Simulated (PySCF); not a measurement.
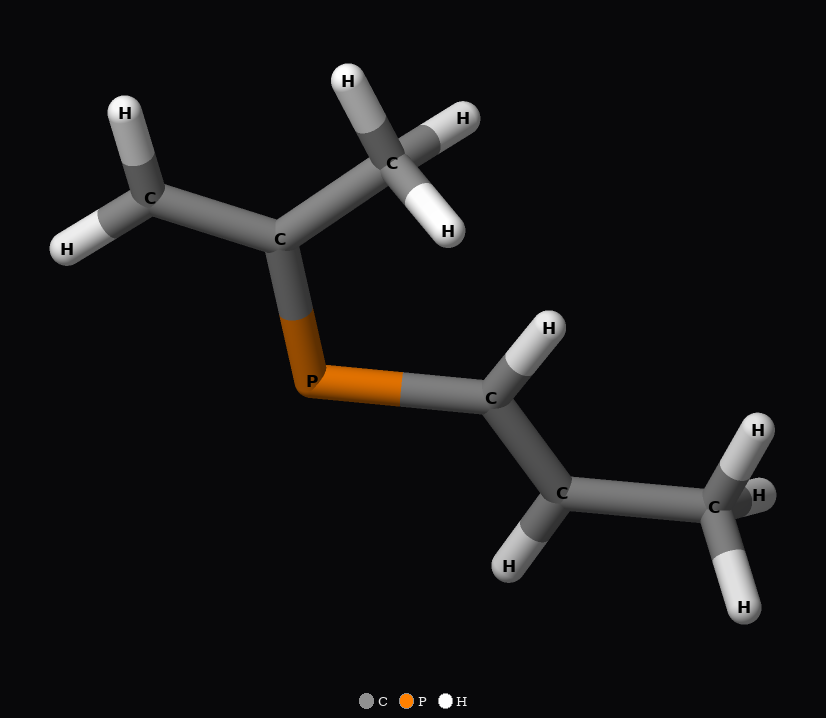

State: charge −1, singlet. Computed geometry: GFN2-xTB optimisation. No frequency run is at hand to confirm it as a minimum. Method: CAM-B3LYP/def2-SVPD, gas phase (PySCF 2.14.0).

Computed properties:

The species is C₆H₁₀P⁻ (`C=C(C)[P-]/C=C/C`).
- HOMO energy (Kohn–Sham orbital): −0.39 eV
- mean static polarisability: 133.9 bohr³

The geometry is semi-empirical. Around P such bond lengths and angles can be off by a tenth of an ångström or more and by several degrees, and values that hang on the shape move with them.

Time and hardware: the TDDFT CAM-B3LYP/def2-SVPD run behind this (17 atoms in its input) needed 49 s of wall time on one thread of Arm Neoverse V2, with a peak memory of 1 GiB. The host was shared with other jobs, which can slow a run.
